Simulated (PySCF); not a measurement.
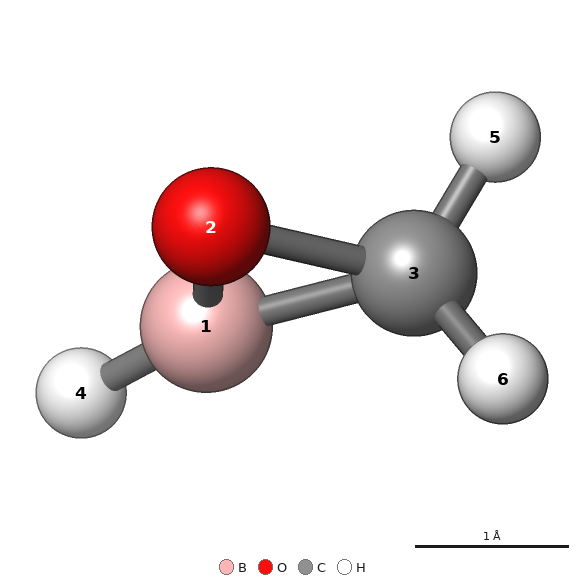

The view is orthographic, and the bar gives the scale. Computed geometry: PBE0-D4/def2-TZVP optimisation. No frequency run is at hand to confirm it as a minimum.

Reconstruct the coordinates (Å) as seen: x to the right, y up, z towards the viewer, origin at the mean of the atomic positions.

```xyz
6
CH3BO
B   -0.74  -0.24  -0.39
O   -0.71   0.41   0.76
C    0.63   0.11   0.15
H   -1.56  -0.68  -1.12
H    1.16   1.00  -0.15
H    1.21  -0.59   0.75
```

Run time: a run of the PBE0-D4/def2-TZVP relaxation behind this (6 atoms in its input) took 11 s (wall time) on 4 threads of Arm Neoverse V2. The host was shared with other jobs.
